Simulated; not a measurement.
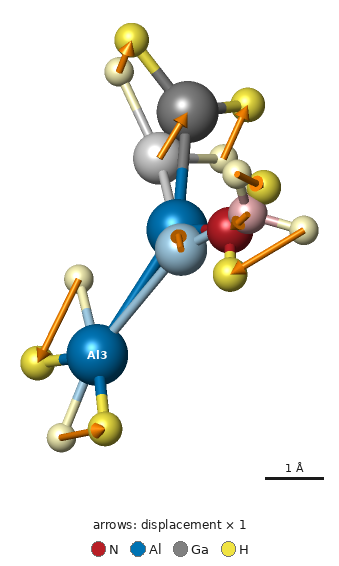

A relaxation of GaAl₂NH₆. The starting structure is drawn faded, the final one solid; orange arrows show the displacements, at their true length. The two geometries are superimposed by the best rigid fit.

A ball-and-stick model, seen from a free direction.

The start comes from GFN2-xTB.

Theory: RKS PBE0-D4/def2-TZVP. Settings: force threshold 0.005 eV/Å; at most 150 steps.

### Describe the change and its energy.

The atom that moves furthest after the best rigid fit is an H atom (1.62 Å). Largest moves by element: H 1.62 Å, Ga 0.94 Å, Al 0.72 Å, N 0.52 Å. Near-neighbour distances that change, for instance: Al–H 1.701 → 1.597 Å, Ga–H 1.673 → 1.584 Å, Al–Ga 2.595 → 2.526 Å, Al–Al 2.562 → 2.609 Å. Bond angles that change, for instance: N–Al–Al 155.2° → 114.2°, Al–Al–H 83.0° → 122.7°, Al–Al–Ga 89.7° → 128.0°. Among other motions, groups turn about Al–N by about 70°. The energy falls by 25.0 kcal/mol in 23 accepted moves (26 points after the start). The largest force component goes from 1 to 0.0044 eV/Å. The line search rejected the trial steps at points 8, 18, 24 of the run, counted from 0. The run took 96 s on 4 threads of Arm Neoverse V1, with other jobs on the host.
